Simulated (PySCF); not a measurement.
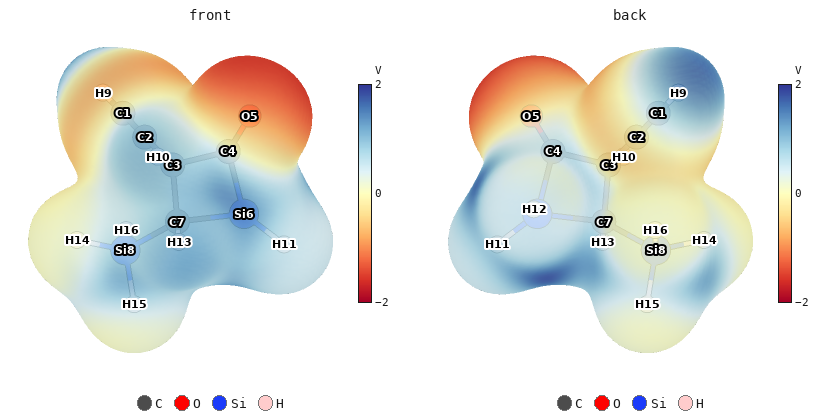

C$_{5}$H$_{8}$OSi$_{2}$. The molecular electrostatic potential painted on the density surface at 0.002 e/bohr³, seen from the front and from behind; red is negative and blue positive.

Geometry: GFN2-xTB.

Computed with PySCF 2.14.0, PBE0/pcSseg-1, SCF density, gas phase, non-relativistic.

| atom | x (Å) | y (Å) | z (Å) |
| --- | --- | --- | --- |
| C | 2.2725 | 0.4444 | 1.3785 |
| C | 1.3747 | -0.2204 | 0.9453 |
| C | 0.3253 | -1.0325 | 0.3817 |
| C | 0.7721 | -1.5277 | -1.0051 |
| O | 1.4770 | -2.4615 | -1.2688 |
| Si | -0.3721 | -0.2721 | -1.9223 |
| C | -0.9214 | -0.2290 | -0.0809 |
| Si | -1.2515 | 1.4100 | 0.8254 |
| H | 3.0446 | 1.0275 | 1.7833 |
| H | 0.1042 | -1.8529 | 1.0719 |
| H | -1.2994 | -0.7899 | -2.9235 |
| H | 0.3378 | 0.9135 | -2.3896 |
| H | -1.8049 | -0.8595 | 0.0541 |
| H | -1.3200 | 1.1643 | 2.2672 |
| H | -2.5431 | 1.9125 | 0.3473 |
| H | -0.2033 | 2.3821 | 0.5241 |

Question: Describe the electrostatic potential map.

Answer: The most negative region (about −1.5 V) lies over O5, the most positive (about +1.7 V) over Si6 and H9. O5 is a likely acceptor of a hydrogen bond.

Run time: the PBE0/pcSseg-1 NMR shielding run behind this (16 atoms in its input) took 68 s of wall time on one thread of Arm Neoverse N1, with a peak memory of 0.85 GiB. The host was shared, so the time is rough.
